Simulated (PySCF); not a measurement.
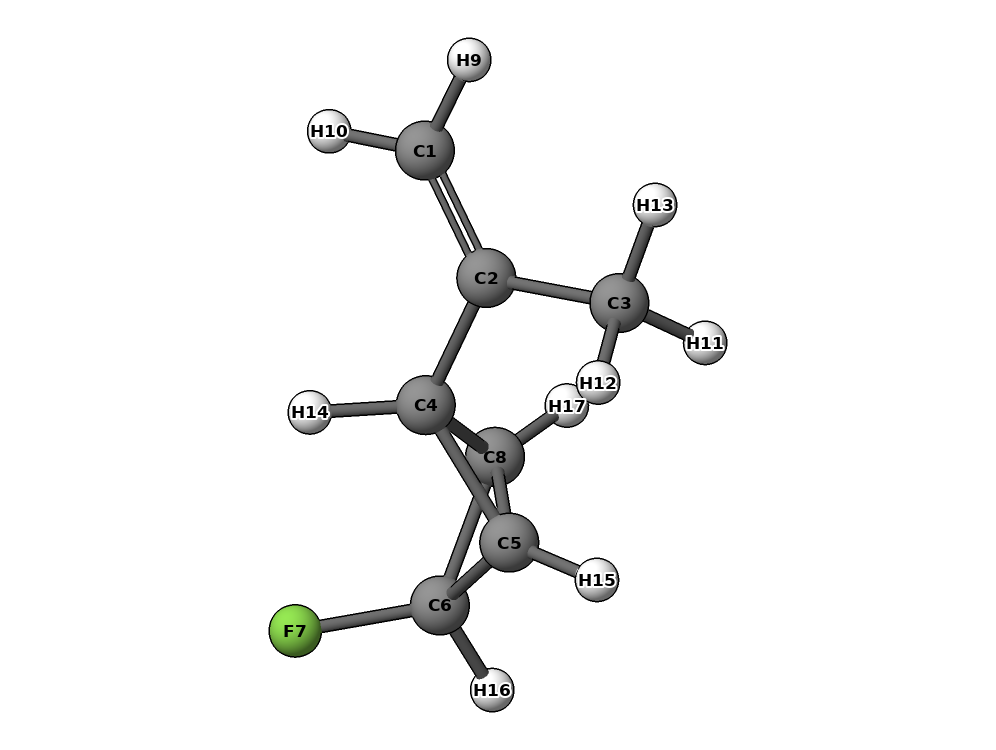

The questions are on isotropic NMR shieldings of the H atoms. Geometry: an image of a reaction path computed with GFN2-xTB, not a minimum. Method: GIAO PBE0/pcSseg-1 NMR shielding, non-relativistic, gas phase (PySCF 2.14.0).

Give the isotropic NMR shieldings of the H atoms atom by atom.

```json
{"atom": "H9", "σ (ppm)": "26.31"}
{"atom": "H10", "σ (ppm)": "26.37"}
{"atom": "H11", "σ (ppm)": "30.04"}
{"atom": "H12", "σ (ppm)": "29.93"}
{"atom": "H13", "σ (ppm)": "30.03"}
{"atom": "H14", "σ (ppm)": "28.73"}
{"atom": "H15", "σ (ppm)": "29.34"}
{"atom": "H16", "σ (ppm)": "26.51"}
{"atom": "H17", "σ (ppm)": "29.65"}
```

Time and hardware: the PBE0/pcSseg-1 NMR shielding run behind this (17 atoms in its input) took 28 s (wall time) on one thread of Intel Xeon Platinum 8488C, with a peak memory of 0.86 GiB. The host was shared with other jobs.
